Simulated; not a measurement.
SnH₄O₂: several calculations on one system

Part 1: Relaxation

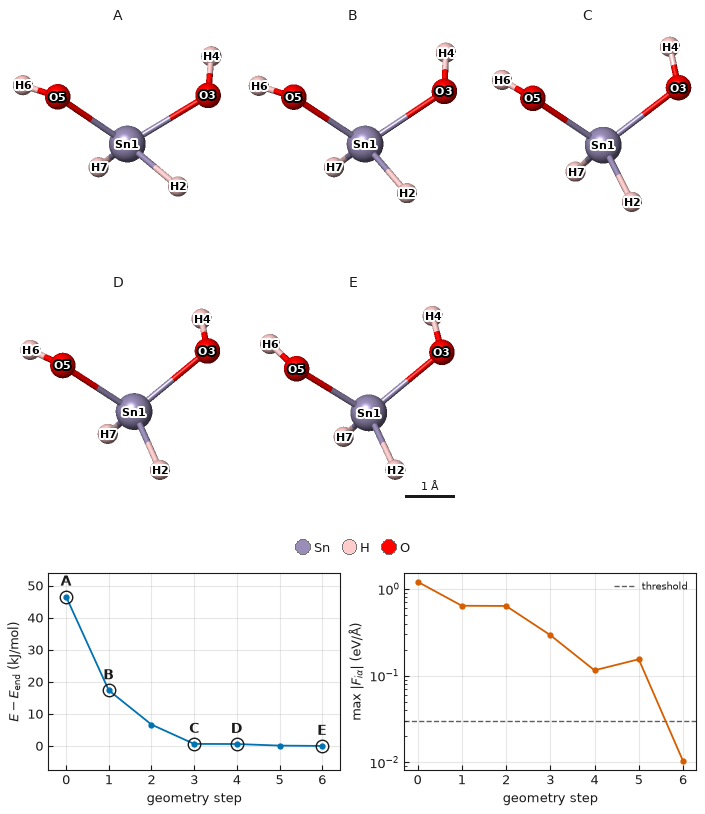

Frames of a relaxation of SnH$_{4}$O$_{2}$, marked on the history of the run. A ball-and-stick model, seen face on.

The run was meant to prepare an end point of a later path (reaction) calculation, from a guessed geometry; whether the relaxed structure still is that end point isn't judged here.

These are results of RKS PBE0-D4/def2-SVP, not measurements. Set-up: no spin polarisation; force threshold 0.03 eV/Å; at most 50 steps.

> What happens along the run?

The energy falls by 46.6 kJ/mol in 6 geometry steps. Largest force component: 1.2 eV/Å at the start, 0.01 eV/Å at the end. The atom that moves furthest after the best rigid fit is H2 (0.51 Å). By element the largest moves are H 0.51 Å, O 0.23 Å, Sn 0.15 Å. Among the contacts that change: Sn1–O3 1.961 → 1.983 Å, Sn1–H2 1.711 → 1.697 Å, Sn1–H7 1.714 → 1.718 Å, Sn1–O5 1.980 → 1.984 Å. Bond angles that change, for instance: H2–Sn1–O3 75.6° → 104.5°, H2–Sn1–O5 115.4° → 105.8°, H2–Sn1–H7 127.0° → 118.5°. From step 0 to 1: H2 moves most (0.20 Å), energy −29.2 kJ/mol. From step 1 to 3: H2 moves most (0.28 Å), energy −16.7 kJ/mol. From step 3 to 4: H4 moves most (0.19 Å), energy −0.03 kJ/mol. From step 4 to 6: H6 moves most (0.16 Å), energy −0.60 kJ/mol.

```tsv
step	E − E(0), kJ/mol	largest force component, eV/Å
0	0.00	1.2147
1	-29.23	0.6416
2	-39.90	0.6382
3	-45.94	0.2943
4	-45.97	0.1155
5	-46.47	0.1549
6	-46.57	0.0104
```

Part 2: Relaxation

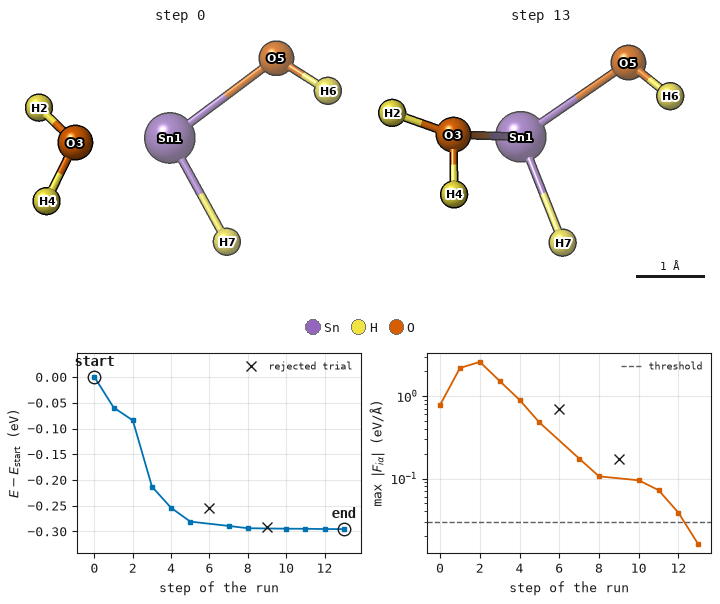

First and last geometry of a relaxation of SnH4O2, with the history of the run. Style: ball-and-stick. Shown at a tilt.

The run was meant to prepare an end point of a later path (reaction) calculation, from a guessed geometry; whether the relaxed structure still is that end point isn't judged here.

These are results of RKS PBE0-D4/def2-SVP, not measurements.

Input
```yaml
crystal:
  periodic: [false, false, false]
  atoms:
    - { symbol: Sn, position_ang: [-0.946715, -0.187957, 0.547191] }
    - { symbol: H, position_ang: [1.81005, 0.110456, 1.543808] }
    - { symbol: O, position_ang: [2.191519, -0.031032, 0.649474] }
    - { symbol: H, position_ang: [2.44483, -0.96228, 0.661958] }
    - { symbol: O, position_ang: [-1.393998, 1.493127, -0.440903] }
    - { symbol: H, position_ang: [-1.373293, 1.387282, -1.39879] }
    - { symbol: H, position_ang: [-0.816093, -1.213495, -0.924738] }
basis:
  gaussian: { orbitals: def2-SVP }
hamiltonian:
  xc: pbe0
  dispersion: d4
relax:
  f_tol: 0.03
  max_steps: 50
```

Run as
```bash
dft run input.yaml --threads 1 --pin off --max-ram 2048MiB --backend cpu --events-out ev --progress --plain --runs-dir out
```

**What do the curves and the structures tell?**

It converged. The energy falls by 0.295 eV in 11 accepted moves (13 points after the start). The largest force component goes from 0.78 to 0.016 eV/Å. The line search rejected the trial steps at points 6, 9 of the run, counted from 0. The atom that moves furthest after the best rigid fit is H4 (0.74 Å). By element the largest moves are H 0.74 Å, O 0.66 Å, Sn 0.14 Å. Near-neighbour distances that change, for instance: Sn1–O3 3.144 → 2.481 Å, H2–O3 0.983 → 0.965 Å, Sn1–H7 1.799 → 1.814 Å, Sn1–O5 2.001 → 2.011 Å. New bonds form, among them: Sn1–O3 (3.14 → 2.48 Å). Bond angles that change, for instance: H2–O3–H4 103.2° → 106.3°. The run took 71 s on 1 thread of Arm Neoverse N1, with other jobs on the host, peak memory 0.14 GiB.

Limits of the set-up: the start holds two separate molecules, 2.9 Å apart at their closest, whose relative position is a soft coordinate.

Part 3: Path

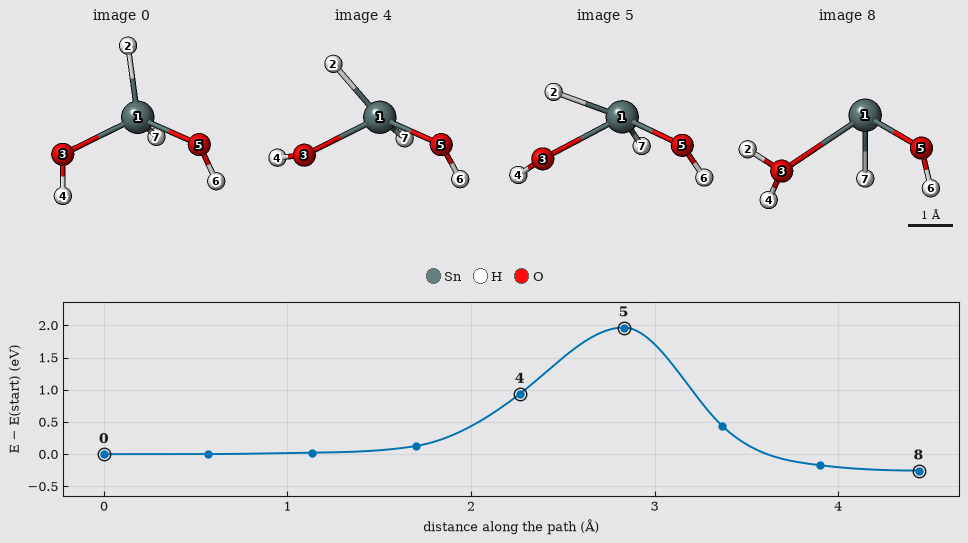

A search for the minimum-energy path of SnH₄O₂ by the nudged elastic band. Images are numbered from 0 (start) to 8 (end). A ball-and-stick model, seen from a free direction.

The calculation used RKS PBE0-D4/def2-SVP. Settings: 7 movable images; climbing image; force threshold 0.05 eV/Å; iteration limit 60; starting path through a guess of the saddle point.

> Read off the barrier and say what moves.

The highest point, image 5, lies 1.97 eV above the start and 2.22 eV above the end; the end is at −0.25 eV relative to the start. A hydrogen atom shifts from one atom to another. Breaking: Sn1–H2 (1.70 → 1.76 at the top → 3.04 Å). Forming: H2–O3 (2.92 → 1.56 at the top → 0.96 Å). The band is converged. At the top, the vibrational analysis gives one imaginary mode (1279i cm⁻¹), as a transition state must have.
